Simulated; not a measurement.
**Single-point calculation, with input and output: K₃Ti₂**

The run: single-point calculation of K₃Ti₂ (P6/mmm, 5 atoms in the cell). Method and program: DFT PBE, scalar-relativistic, plane waves, PAW, spin-polarised.

The structure was made by a generator, so it may or may not be a known phase. Figures and captions count atoms from 1; the log counts them from 0 in places.

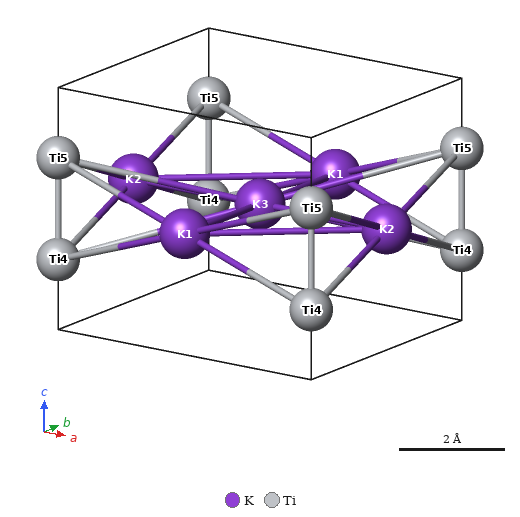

The structure as given in the input (ball-and-stick view of the cell of the calculation, seen slightly off an axis; atoms are numbered from 1 in the order of the input). An atom can appear more than once, as a periodic image.

### The input
```yaml
crystal:
  lattice:
    - [7.7907291322, 0.0, 0.0]
    - [-3.8953645661, 6.7469693425, 0.0]
    - [0.0, 0.0, 4.6802739992]
  atoms:
    - { symbol: K, position: [0.5, 0.0, 0.5] }
    - { symbol: K, position: [0.0, 0.5, 0.5] }
    - { symbol: K, position: [0.5, 0.5, 0.5] }
    - { symbol: Ti, position: [0.0, 0.0, 0.289721168], spin: 1.0 }
    - { symbol: Ti, position: [0.0, 0.0, 0.710278832], spin: 1.0 }
basis:
  ecutwfc: 420
kpoints:
  mp_grid: { grid: [3, 3, 4] }
hamiltonian:
  xc: pbe
scf:
  occupations: { method: gaussian, width: 0.1 }
  lower_state_search: "off"
output:
  forces: true
  stress: true
  eigenvalues: true
  populations: true
magnetization:
  spin_polarized: true
```

Machine: 1 thread of AMD EPYC (Zen 5), 16 GiB of memory available, shared host.

Run as:
```bash
dft run input.yaml --threads 1 --pin off --max-ram 2560MiB --backend cpu --events-out ev --progress --plain --runs-dir out
```

### Log
```
Engine: dft, x86_64-unknown-linux-gnu
Pseudopotentials: kind: paw
Pseudopotential: K, paw, valence charge 9, recommended cutoff 420 eV (normal), K.paw
Pseudopotential: Ti, paw, valence charge 12, recommended cutoff 420 eV (normal), Ti.paw
Functional definition: PBE
  parameter kappa = 0.804
  parameter beta = 0.06672455060314922
  exchange = pbe_x(kappa = kappa, mu = beta*pi^2/3)
  correlation = pbe_c(beta = beta)
Crystal: 5 atoms, lattice volume = 246.013 Å³
Basis set: ecut = 420 eV, 4821 PW (Γ), exchange–correlation on 108×108×64 points (8 copies of the dense FFT grid, shifted against one another)
Bands: 32, of which v1, the nominal top of the filled ones, is band 26 counted from 1 (25 counted from 0)
Symmetry: 24 space group operations
Space group: P6/mmm (ITA 191), of the structure as read, at distance tolerance 6.3e-5 Å
Magnetic group: BNS 191.233 (UNI 1463), of the structure as read, at distance tolerance 6.3e-5 Å
k-points: 9 of 36
Non-local potential: K, projectors of the file, l = 0: 3, l = 1: 2, l = 2: 2
Non-local potential: Ti, projectors of the file, l = 0: 3, l = 1: 2, l = 2: 3, l = 3: 1
PAW form: soft (Blöchl's): semilocal exchange-correlation on the pseudo side does not see the compensation charge
PAW one-centre angular grid: K, 110 points (default); XC on 64 Gauss nodes
PAW one-centre angular grid: Ti, 590 points (default); XC on 64 Gauss nodes
Initial density: superposition of atomic densities (chi_scale 0.1, normalization cell, long waves kept (reshape's long-wave potential 0.01 eV rms))
Starting moments: Σ|m| = 2 μB on 2 of 5 sites
Initial wavefunctions: pseudopotential atomic-orbital guess
Functional: x = pbe(κ = 0.804, μ = 0.2195149727645171), c = pbe(β = 0.06672455060314922)
SCF iter   1: F=—  HF=-9611.456245 eV  |F-HF|=—  |Δ(HF+E_count)|=         —  Δρ=3.73e-2 (↑2.39e-2 ↓3.73e-2)  dr2=2.74e1  dr2_m=2.13e-1  M=1.995 μB ∫|m|=1.995 μB  β_m=0.30  ethr=3.10e-3  ⟨swp⟩=6.4  Hψ=2346  notcnv=0
preconditioner: auto → Kerker (q_TF=auto, 2.099 Å⁻¹)  [metal: Δε(μ)=0.055 eV  Ē_g=2.619 eV  σ=0.100 eV  W_gap=0.30  n_scr=44 (ndim 8)  ℏωp=7.9 eV  f_vac=0.000  D(μ)=5.86/eV (n_scr^D=32)]
spin=Collinear: Kerker preconditioning applied to the charge; magnetization (m = ρ↑ − ρ↓) channel mixes plain (no charge-response kernel on spin).
SCF iter   2: F=—  HF=-9608.869083 eV  |F-HF|=—  |Δ(HF+E_count)|=    2.59e0  Δρ=1.94e-2 (↑1.86e-2 ↓1.94e-2)  dr2=3.83e0  dr2_m=4.00e-1  M=1.232 μB ∫|m|=1.243 μB  β_m=0.30  ethr=3.10e-3  ⟨swp⟩=4.0  Hψ=1444  notcnv=0  defer=16
preconditioner: auto → Resta (q_TF=auto, 2.099 Å⁻¹)  ε∞=12.0  [insulator: Δε(μ)=0.135 eV  Ē_g=2.372 eV  σ=0.100 eV  W_gap=0.65  n_scr=44 (ndim 8)  ℏωp=7.9 eV  f_vac=0.000  D(μ)=3.87/eV (n_scr^D=26)  ε∞_Penn≈12.0]
spin=Collinear: Resta preconditioning applied to the charge; magnetization (m = ρ↑ − ρ↓) channel mixes plain (no charge-response kernel on spin).
SCF iter   3: F=—  HF=-9608.263337 eV  |F-HF|=—  |Δ(HF+E_count)|=   6.06e-1  Δρ=1.50e-2 (↑1.50e-2 ↓1.30e-2)  dr2=1.54e0  dr2_m=2.68e-1  M=1.072 μB ∫|m|=1.083 μB  β_m=0.30  ethr=3.10e-3  ⟨swp⟩=2.7  Hψ=810  notcnv=0  defer=20
SCF iter   4: F=—  HF=-9607.901188 eV  |F-HF|=—  |Δ(HF+E_count)|=   3.62e-1  Δρ=1.07e-2 (↑1.07e-2 ↓6.75e-3)  dr2=2.26e-1  dr2_m=1.50e-1  M=0.971 μB ∫|m|=0.985 μB  β_m=0.30  ethr=3.02e-3  ⟨swp⟩=3.2  Hψ=1300  notcnv=0  defer=17
SCF iter   5: F=—  HF=-9607.916383 eV  |F-HF|=—  |Δ(HF+E_count)|=   1.52e-2  Δρ=8.33e-3 (↑4.92e-3 ↓8.33e-3)  dr2=1.63e-1  dr2_m=9.47e-2  M=0.883 μB ∫|m|=0.900 μB  β_m=0.30  ethr=4.43e-4  ⟨swp⟩=2.8  Hψ=870  notcnv=0  defer=13
SCF iter   6: F=—  HF=-9607.911385 eV  |F-HF|=—  |Δ(HF+E_count)|=   5.00e-3  Δρ=5.97e-3 (↑5.25e-3 ↓5.97e-3)  dr2=5.26e-3  dr2_m=7.03e-2  M=0.760 μB ∫|m|=0.777 μB  β_m=0.30  ethr=3.20e-4  ⟨swp⟩=2.1  Hψ=672  notcnv=0  defer=12
SCF iter   7: F=—  HF=-9607.922463 eV  |F-HF|=—  |Δ(HF+E_count)|=   1.11e-2  Δρ=4.55e-3 (↑4.45e-3 ↓4.55e-3)  dr2=1.55e-3  dr2_m=4.51e-2  M=0.703 μB ∫|m|=0.719 μB  β_m=0.30  ethr=1.03e-5  ⟨swp⟩=2.2  Hψ=975  notcnv=0  defer=12
SCF iter   8: F=—  HF=-9607.930016 eV  |F-HF|=—  |Δ(HF+E_count)|=   7.55e-3  Δρ=3.57e-3 (↑3.24e-3 ↓3.57e-3)  dr2=1.15e-3  dr2_m=2.61e-2  M=0.674 μB ∫|m|=0.689 μB  β_m=0.30  ethr=3.05e-6  ⟨swp⟩=2.0  Hψ=1025  notcnv=0  defer=12
Mixer restart at iter 8: flushing history
spin-set hold released at iteration 8 (site moments contracting): the magnetisation degrees of freedom join the quasi-Newton model from the next iteration; the mixer history was flushed
SCF iter   9: F=—  HF=-9607.934428 eV  |F-HF|=—  |Δ(HF+E_count)|=   4.41e-3  Δρ=2.88e-3 (↑2.88e-3 ↓2.68e-3)  dr2=2.36e-4  dr2_m=1.74e-2  M=0.634 μB ∫|m|=0.647 μB  β_m=0.62  ethr=2.25e-6  ⟨swp⟩=1.5  Hψ=619  notcnv=0  defer=12
SCF iter  10: F=—  HF=-9607.945620 eV  |F-HF|=—  |Δ(HF+E_count)|=   1.12e-2  Δρ=1.40e-3 (↑5.93e-4 ↓1.40e-3)  dr2=1.72e-2  dr2_m=5.03e-4  M=0.511 μB ∫|m|=0.523 μB  β_m=0.52  ethr=4.62e-7  ⟨swp⟩=3.2  Hψ=1183  notcnv=0  defer=12
SCF iter  11: F=—  HF=-9607.944279 eV  |F-HF|=—  |Δ(HF+E_count)|=   1.34e-3  Δρ=3.64e-4 (↑3.64e-4 ↓2.58e-4)  dr2=9.86e-5  dr2_m=2.15e-4  M=0.450 μB ∫|m|=0.461 μB  β_m=0.76  ethr=4.62e-7  ⟨swp⟩=3.1  Hψ=1214  notcnv=0  defer=12
SCF iter  12: F=—  HF=-9607.945143 eV  |F-HF|=—  |Δ(HF+E_count)|=   8.64e-4  Δρ=2.29e-4 (↑2.29e-4 ↓1.77e-4)  dr2=3.82e-5  dr2_m=9.22e-5  M=0.393 μB ∫|m|=0.402 μB  β_m=0.88  ethr=1.93e-7  ⟨swp⟩=2.3  Hψ=1055  notcnv=0  defer=13
SCF iter  13: F=—  HF=-9607.945429 eV  |F-HF|=—  |Δ(HF+E_count)|=   2.86e-4  Δρ=1.23e-4 (↑1.00e-4 ↓1.23e-4)  dr2=5.56e-6  dr2_m=2.77e-5  M=0.307 μB ∫|m|=0.313 μB  β_m=0.94  ethr=7.49e-8  ⟨swp⟩=3.0  Hψ=1119  notcnv=0  defer=13
SCF iter  14: F=—  HF=-9607.945745 eV  |F-HF|=—  |Δ(HF+E_count)|=   3.16e-4  Δρ=5.97e-5 (↑3.13e-5 ↓5.97e-5)  dr2=1.21e-5  dr2_m=4.23e-6  M=0.177 μB ∫|m|=0.180 μB  β_m=0.97  ethr=1.09e-8  ⟨swp⟩=3.8  Hψ=1514  notcnv=0  defer=12
SCF iter  15: F=—  HF=-9607.945827 eV  |F-HF|=—  |Δ(HF+E_count)|=   8.22e-5  Δρ=4.31e-5 (↑1.45e-5 ↓4.31e-5)  dr2=1.81e-5  dr2_m=9.99e-7  M=0.055 μB ∫|m|=0.056 μB  β_m=0.99  ethr=1.09e-8  ⟨swp⟩=3.4  Hψ=1488  notcnv=0  defer=12
SCF iter  16: F=—  HF=-9607.945837 eV  |F-HF|=—  |Δ(HF+E_count)|=   9.93e-6  Δρ=1.25e-5 (↑8.67e-6 ↓1.25e-5)  dr2=2.42e-6  dr2_m=1.01e-7  M=0.004 μB ∫|m|=0.005 μB  β_m=0.99  ethr=1.09e-8  ⟨swp⟩=3.0  Hψ=1135  notcnv=0  defer=12
SCF iter  17: F=—  HF=-9607.945838 eV  |F-HF|=—  |Δ(HF+E_count)|=   1.64e-6  Δρ=3.72e-6 (↑3.38e-6 ↓3.72e-6)  dr2=1.52e-7  dr2_m=6.20e-9  M=0.003 μB ∫|m|=0.004 μB  β_m=0.95  ethr=4.75e-9  ⟨swp⟩=2.2  Hψ=818  notcnv=0  defer=12
iter 18 did not close the SCF: its close was put off for a magnetic moment that had not settled (scf_convergence_deferred on its scf_iter line)
SCF iter  18: F=-9607.945838 eV  HF=-9607.945838 eV  |F-HF|=1.94e-8  |Δ(HF+E_count)|=   6.40e-8  Δρ=1.94e-6 (↑1.94e-6 ↓1.33e-6)  dr2=1.98e-8  dr2_m=4.81e-9  M=0.008 μB ∫|m|=0.008 μB  β_m=0.97  ethr=1.96e-10  ⟨swp⟩=10.3  Hψ=2714  notcnv=0
iter 19 did not close the SCF: its close was put off for a magnetic moment that had not settled (scf_convergence_deferred on its scf_iter line)
SCF iter  19: F=-9607.945838 eV  HF=-9607.945838 eV  |F-HF|=1.90e-8  |Δ(HF+E_count)|=   1.52e-7  Δρ=1.99e-6 (↑7.65e-7 ↓1.99e-6)  dr2=3.13e-8  dr2_m=3.10e-9  M=0.004 μB ∫|m|=0.004 μB  β_m=0.99  ethr=3.89e-11  ⟨swp⟩=1.9  Hψ=1847  notcnv=0
iter 20 did not close the SCF: its close was put off for a magnetic moment that had not settled (scf_convergence_deferred on its scf_iter line)
SCF iter  20: F=-9607.945838 eV  HF=-9607.945838 eV  |F-HF|=1.94e-8  |Δ(HF+E_count)|=   3.81e-8  Δρ=1.39e-6 (↑5.32e-7 ↓1.39e-6)  dr2=2.32e-8  dr2_m=7.72e-10  M=0.003 μB ∫|m|=0.003 μB  β_m=0.88  ethr=3.89e-11  ⟨swp⟩=2.3  Hψ=1841  notcnv=0
iter 21 did not close the SCF: its close was put off for a magnetic moment that had not settled (scf_convergence_deferred on its scf_iter line)
SCF iter  21: F=-9607.945838 eV  HF=-9607.945838 eV  |F-HF|=1.87e-9  |Δ(HF+E_count)|=   1.30e-9  Δρ=6.93e-7 (↑2.67e-7 ↓6.93e-7)  dr2=2.97e-9  dr2_m=4.38e-10  M=0.002 μB ∫|m|=0.003 μB  β_m=0.94  ethr=3.89e-11  ⟨swp⟩=1.2  Hψ=1300  notcnv=0
iter 22 did not close the SCF: its close was put off for a magnetic moment that had not settled (scf_convergence_deferred on its scf_iter line)
SCF iter  22: F=-9607.945838 eV  HF=-9607.945838 eV  |F-HF|=4.22e-10  |Δ(HF+E_count)|=   1.18e-8  Δρ=3.10e-7 (↑8.43e-8 ↓3.10e-7)  dr2=7.14e-10  dr2_m=7.83e-11  M=0.001 μB ∫|m|=0.001 μB  β_m=0.97  ethr=5.83e-12  ⟨swp⟩=1.1  Hψ=1791  notcnv=0
SCF iter  23: F=-9607.945839 eV  HF=-9607.945839 eV  |F-HF|=7.28e-12  |Δ(HF+E_count)|=   2.34e-9  Δρ=6.58e-8 (↑4.62e-8 ↓6.58e-8)  dr2=4.22e-11  dr2_m=3.16e-12  M=-0.000 μB ∫|m|=0.000 μB  ethr=1.40e-12  ⟨swp⟩=1.2  Hψ=1813  notcnv=0
WARN: the starting moments were not kept: the SCF closed with an absolute magnetisation of 6.8e-5 μB, where they sum to 2 μB in size (2 sites). That is at most 0.1 of that sum. Measured as dr2_m measures the in/out step, that magnetisation stands 3.7e-10 eV from none, at or under the dr2_threshold of 1.0e-7 eV: it is no larger than a step whose dr2_m would equal this threshold. The system may hold no moment; this SCF shows only that its start led to no more than that. To try another start: raise the starting moments (crystal.atoms[].spin, magnetization.per_species, magnetization.initial_magnetization, or on a non-collinear deck that types none of these the spinor_matrix: blocks that start its atoms; where the total moment is fixed, keep their sum and leave initial_magnetization as it is; typed ones take the place of any that the run laid by itself, positive ones on a crystal's lanthanoids without a Hubbard term where scf.initial_density.shell_occupations: [] is typed) or, if the notice of its spin-set hold's release reads "site moments contracting" or "site moments show no strong build", lengthen the hold (scf.mixing.spin_hold: { on: { confirm: 4 } }). Each may lead to a state that holds a moment. A second SCF, from the converged charge density, with the starting moments and any scf.initial_density.shell_occupations laid on it anew, would have followed, and was not run: the deck does not ask for one (magnetization.retry_lost_moments is false, the default). To let it run, set magnetization.retry_lost_moments: true and run the deck again, where that key's refused combinations let it; where memory then withholds it, that run's warning says so.
SCF 1 converged in 23 iterations: F = -9607.945839 eV  dr2 = 4.22e-11
  greatest PAW one-centre occupation: 0.999 electrons in one spin orbital (limit 2), on the Ti atom at site 4 (counted from 0), in its partial waves of l = 0
```

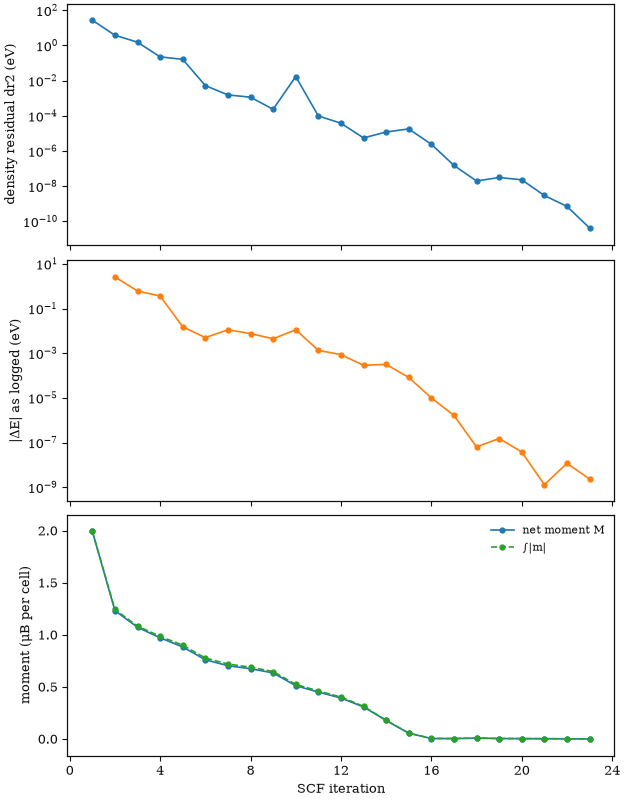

Convergence of the self-consistent field: density residual dr2, size of the energy change and magnetic moment against the SCF iteration. The residual falls unevenly and jumps up by a factor of two or more 2 times on the way down. The net moment goes from 2.0 to 0.0 μB per cell, and ∫|m| falls to zero.

```
SCF converged after 23 iterations
Magnetization: -0.0001 μB (25.5000 up, 25.5000 down)
Absolute magnetization: 0.0001 μB (∫|ρ↑−ρ↓|, with the PAW one-centre terms)
Spin contamination: 0.0000 ħ² per cell (⟨S²⟩ above its minimum at these occupations)
Per-site moments (μB) at R_I (Å): [(-1.8554060707122023e-6, 1.6068378835175963), (-1.8554060709585997e-6, 1.6068378835175963), (-1.8554060709164666e-6, 1.6068378835175963), (-1.0751151503425308e-5, 0.8119341037431895), (-1.0751151503332518e-5, 0.8119341037431895)]
Free energy (F): -9607.945839 eV
Harris-Foulkes:  -9607.945839 eV  (|F-HF|=7.28e-12)
Internal energy: -9607.910843 eV  (E = F + TS)
E sigma→0 (E₀):  -9607.928341 eV
Entropy (-TS):   -0.034996 eV (-6.999 meV/atom)
Fermi energy:    3.292694 eV
--- Per-component energies (eV) ---
  E_band       = -923.738561
  E_kinetic    = 1308.824641
  E_local      = -5792.518541  (includes V_loc(G=0)·N_el)
  E_nonlocal   = 64.136149
  E_hartree    = 2331.908813
  E_xc         = -594.303354
  E_vxc        = -730.399430  (∫ρ·V_xc dr)
  E_paw        = -4446.529463  (= ΣΔE_a)
  E_vpaw       = -437.598907  (= ΣTr[D̂ρ^β])
  E_aug_tail   = 0.000244  (compensation charges beyond the density's cutoff)
  E_ewald      = -2479.429333
  E_smearing   = -0.034996  (= −TS)
  E_closure    = 0.000000  (closes the sum)
  Σ components = -9607.945839   (vs F -9607.945839, Δ=0.00e0)
--- Forces (eV/Å), atoms counted from 1 ---
  atom   1  K      0.00000000     0.00000000     0.00000000
  atom   2  K      0.00000000     0.00000000     0.00000000
  atom   3  K      0.00000000    -0.00000000     0.00000000
  atom   4  Ti     0.00000000     0.00000000     0.04534985
  atom   5  Ti     0.00000000     0.00000000    -0.04534985
  max |Σ_I F_I| component: 2.10e-30 eV/Å
--- Stress (GPa, compression-positive) ---
        0.217090       0.000000       0.000000
       -0.000000       0.217090       0.000000
        0.000000       0.000000       0.073886
  P = ⅓ Tr σ = 0.1694 GPa (1.694 kbar)
--- Band table (eV; the first three rows and the last of 18) ---
  k-point 0 ↑: bands = ["-53.3779", "-52.4436", "-30.6180", "-29.6933", "-29.6933", "-29.1180", "-29.1180", "-28.5517", "-28.5291", "-28.5291", "-27.0993", "-12.2910", "-12.0923", "-12.0923", "-12.0247", "-11.9909", "-11.9909", "-11.9436", "-11.9436", "-11.8849", "0.3645", "2.2558", "2.3240", "2.3240", "3.0430", "3.0430", "3.4477", "3.7207", "3.7207", "4.7195", "5.4710", "5.4710"]
  k-point 1 ↑: bands = ["-53.3597", "-52.4657", "-30.4804", "-29.6767", "-29.6767", "-29.1364", "-29.1364", "-28.5510", "-28.5285", "-28.5285", "-27.2786", "-12.2882", "-12.0903", "-12.0903", "-12.0448", "-12.0078", "-12.0078", "-11.9422", "-11.9422", "-11.8836", "0.8356", "2.5921", "2.5921", "2.8479", "3.2904", "3.2904", "3.7362", "3.8414", "3.8414", "4.6132", "4.7579", "5.1837"]
  k-point 2 ↑: bands = ["-53.3405", "-52.4887", "-30.3265", "-29.6589", "-29.6589", "-29.1560", "-29.1560", "-28.5503", "-28.5278", "-28.5278", "-27.4736", "-12.2854", "-12.0884", "-12.0884", "-12.0647", "-12.0246", "-12.0246", "-11.9407", "-11.9407", "-11.8823", "1.7928", "2.4111", "2.9266", "2.9266", "3.6318", "3.6318", "3.9979", "3.9979", "4.4432", "4.8046", "4.8214", "4.8214"]
  k-point 8 ↓: bands = ["-53.3405", "-52.4887", "-30.3265", "-29.6590", "-29.6590", "-29.1560", "-29.1560", "-28.5390", "-28.5390", "-28.5278", "-27.4736", "-12.1697", "-12.1697", "-12.0446", "-12.0446", "-12.0403", "-12.0247", "-11.9912", "-11.9314", "-11.9314", "2.3584", "2.6713", "2.7137", "2.7137", "3.5767", "3.5767", "3.7620", "3.7620", "4.5857", "4.5857", "4.6582", "4.6582"]
--- Löwdin populations: 5 sites ---
  site symbol       q [e]    m [muB]
     0      K      8.8403    -0.0000
     1      K      8.8403    -0.0000
     2      K      8.8403    -0.0000
     3     Ti     12.0374    -0.0000
     4     Ti     12.0374    -0.0000
  spilling = 0.007928 (of n_electrons = 51.000000)
```

### File populations.tsv
```
# site	symbol	l	j	q_up	q_dn
# orbitals = lowdin
# n_electrons = 51.000000
# spilling = 0.007928
0	K	0_3S	-	0.995902	0.995902
0	K	0_4S	-	0.427886	0.427889
0	K	1_3P	-	2.996364	2.996364
1	K	0_3S	-	0.995902	0.995902
1	K	0_4S	-	0.427886	0.427889
1	K	1_3P	-	2.996364	2.996364
2	K	0_3S	-	0.995902	0.995902
2	K	0_4S	-	0.427886	0.427889
2	K	1_3P	-	2.996364	2.996364
3	Ti	0_3S	-	0.957345	0.957345
3	Ti	0_4S	-	0.551960	0.551961
3	Ti	1_3P	-	2.982763	2.982763
3	Ti	2_3D	-	1.526603	1.526627
4	Ti	0_3S	-	0.957345	0.957345
4	Ti	0_4S	-	0.551960	0.551961
4	Ti	1_3P	-	2.982763	2.982763
4	Ti	2_3D	-	1.526603	1.526627
```

### Summary

| quantity | value |
| --- | --- |
| outcome | converged |
| space group (tolerance 0.01 Å) | P6/mmm (191) |
| electrons treated | 51 |
| free energy | −9607.9458 eV |
| Fermi energy | 3.293 eV |
| gap on the k-point mesh | none (metallic) |
| net moment of the cell | 0.00 μB |
| integrated absolute moment | 0.00 μB |
| pressure | 0.17 GPa |
| largest force (length of the vector) | 0.045 eV/Å |
| wall time | 5.6 s |
| peak memory | 0.55 GiB |

### Remarks

The program warns: some starting moments were not kept.
